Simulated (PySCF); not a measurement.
# C₄H₇NSi: what the fields show

```xyz
13

C    -2.6695   -0.9311   -0.3724
N    -1.5525   -0.6191    0.0832
Si   -0.4786    0.7070   -0.1546
C     1.0573   -0.0741   -0.9233
C     2.3732    0.6671   -0.9418
C     2.3078   -0.3205   -0.1097
H    -3.1315   -1.8663   -0.0621
H    -3.2500   -0.3288   -1.0787
H    -0.9534    1.8153   -1.0002
H    -0.2293    1.1806    1.2055
H     0.8810   -0.7632   -1.7515
H     2.9000    1.4722   -1.3905
H     2.7412   -0.9387    0.6364
```

Geometry: GFN2-xTB.

Computed with PBE0/def2-SVPD, SCF density, gas phase in PySCF.

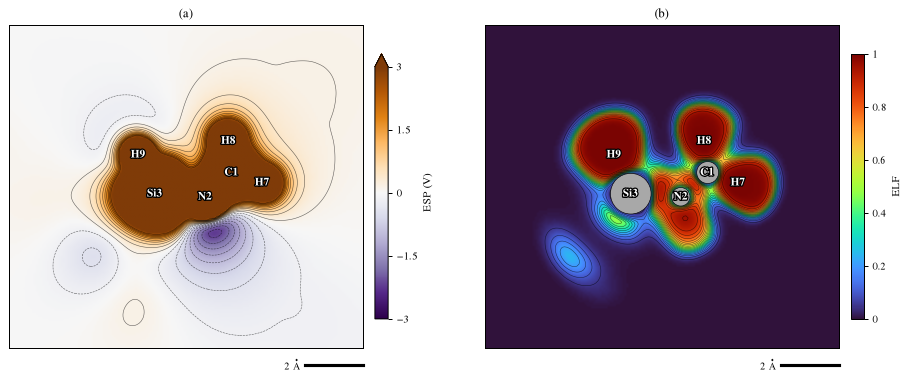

Figure 1. (a) electrostatic potential; (b) electron localisation function on the plane of atoms C1, N2 and Si3. Grey discs cover the atomic cores in the ELF map.

> What does the map show?

The plane passes through C, N, Si and H nuclei. C–N (1.25 Å): the ELF peaks at about 0.90 between the atoms; a short, multiple covalent bond. Si–N (1.72 Å): the ELF peaks at about 0.90 between the atoms (a polar covalent bond). C–H (1.09 Å): the ELF climbs to about 1 towards the hydrogen, as it does in any bond to H (an ordinary covalent bond to hydrogen). Si–H (1.47 Å): the ELF climbs to about 1 towards the hydrogen. The ELF also peaks beside N2, away from the bonds: lone-pair regions. In this plane, outside the dense part of the molecule, the potential is most negative (−2.2 V) near N2.

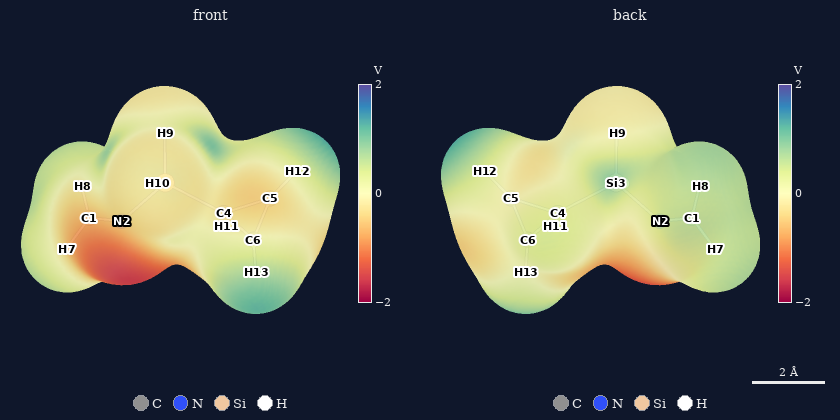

Figure 2. The molecular electrostatic potential painted on the density surface at 0.002 e/bohr³, seen from the front and from behind; the colour scale runs from red (negative) to blue (positive).

> Describe the electrostatic potential map.

The most negative region (about −1.6 V) lies over N2, the most positive (about +1.2 V) over H12 and H13. N2 is a likely acceptor of a hydrogen bond.

> How polar is the molecule by this calculation?

Its dipole moment is 0.87 D.

Cost: the TDDFT PBE0/def2-SVPD run behind this (13 atoms in its input) took 25 s of wall time on one thread of Arm Neoverse V2, with a peak memory of 0.66 GiB. The host was shared, so the time is rough.
